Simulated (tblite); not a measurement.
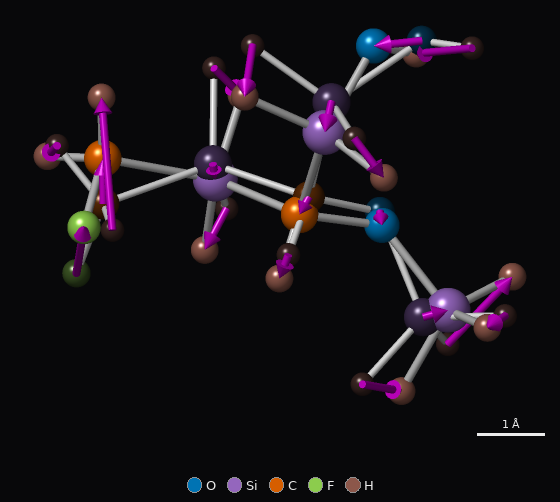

A relaxation of C2H11FO2Si3. The starting structure is drawn faded, the final one solid; purple arrows show the displacements, at their true length. The two geometries are superimposed by the best rigid fit.

A ball-and-stick model, seen at a tilt.

Method: GFN2-xTB geometry optimisation, gas phase (tblite 0.8.0). 

What did the optimiser do to the structure, and how much energy did it gain?

After 189 geometry steps the energy has fallen by 25.7 kcal/mol. An H atom moves most after the best rigid fit: 2.03 Å. By element the largest moves are H 2.03 Å, F 1.86 Å, O 0.74 Å, C 0.68 Å, Si 0.54 Å. Among the contacts that change: O–Si 1.711 → 1.615 Å, C–O 1.369 → 1.437 Å, C–Si 1.858 → 1.918 Å, H–O 0.991 → 0.955 Å. Among the angles between lasting bonds that change: C–O–Si 113.7° → 128.8°, Si–C–Si 108.2° → 117.7°, Si–O–H 111.1° → 119.8°. Among other motions, groups turn about O–Si by about 75°, C–Si by about 65°, O–Si by about 35°.

Run time: the GFN2-xTB geometry optimisation behind this (19 atoms in its input) took 3 s of wall time on one thread of Arm Neoverse N1, with a peak memory of 0.18 GiB. The host was shared with other jobs.
